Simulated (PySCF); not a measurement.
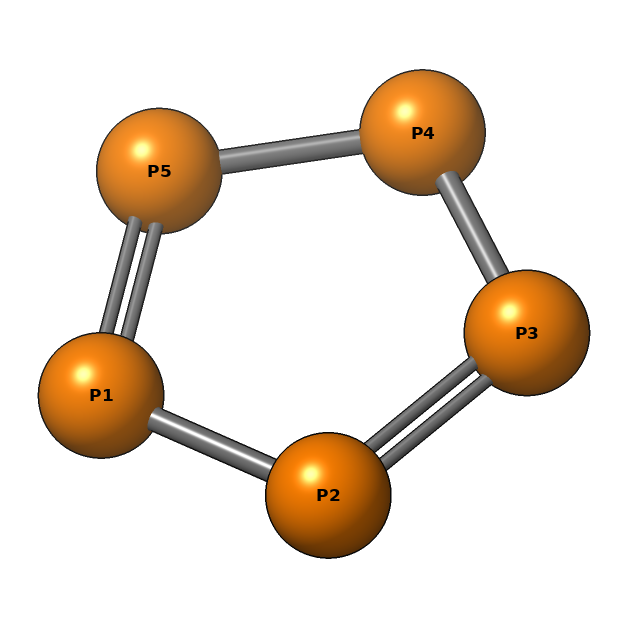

The species has charge −1 and is a spin singlet. The geometry was computed by an optimisation with GFN2-xTB. No frequency run is at hand to confirm it as a minimum. Properties computed with B3LYP/pcJ-1 indirect spin-spin coupling, non-relativistic, gas phase (PySCF 2.14.0). Isotopes: 31P.

Give the spin–spin coupling constants of these pairs, with the number of bonds between them: P1/P5, P1/P2, P2/P3, P3/P4, P4/P5, P1/P4, P1/P3, P2/P4, P3/P5.

| pair | bonds apart | J (Hz) |
| --- | --- | --- |
| P1, P5 | 1 | −587.8 |
| P1, P2 | 1 | −588.0 |
| P2, P3 | 1 | −588.4 |
| P3, P4 | 1 | −587.5 |
| P4, P5 | 1 | −588.2 |
| P1, P4 | 2 | −0.7 |
| P1, P3 | 2 | −0.5 |
| P2, P4 | 2 | −0.5 |
| P3, P5 | 2 | −0.6 |

The geometry is semi-empirical. Around P such bond lengths and angles can be off by a tenth of an ångström or more and by several degrees, and values that hang on the shape move with them.

Timing: the B3LYP/pcJ-1 indirect spin-spin coupling run behind this (5 atoms in its input) took 46 s of wall time on one thread (processor not recorded).
